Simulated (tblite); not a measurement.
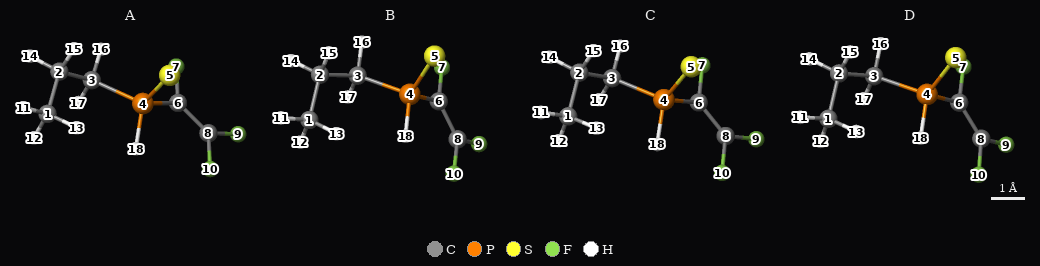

4 geometries from one relaxation of C₅H₈F₃PS, in shuffled order. A ball-and-stick model, seen at a tilt.

Computed with GFN2-xTB geometry optimisation, gas phase in tblite. 

Question: Put them in the order of the run, from the start to the converged end.

Answer: B, D, C, A. They are steps 0, 26, 45, 109, at +51.6 kJ/mol, +5.33 kJ/mol, +2.35 kJ/mol relative to the last. After 109 geometry steps the energy has fallen by 51.6 kJ/mol. H18 moves most after the best rigid fit: 0.76 Å. By element the largest moves are H 0.76 Å, F 0.69 Å, S 0.61 Å, C 0.38 Å, P 0.36 Å. Near-neighbour distances that change, for instance: P4–C6 1.740 → 1.839 Å, P4–S5 1.974 → 1.926 Å, C3–P4 1.808 → 1.838 Å, C8–F10 1.355 → 1.326 Å. Among the angles between lasting bonds that change: S5–P4–H18 106.0° → 117.8°, C6–P4–H18 106.9° → 98.0°, F9–C8–F10 120.1° → 111.3°. Groups turn about P4–C6 by about 20°, C3–P4 by about 20°. Cost: 0.86 s on 1 thread of Arm Neoverse V2 (shared host).
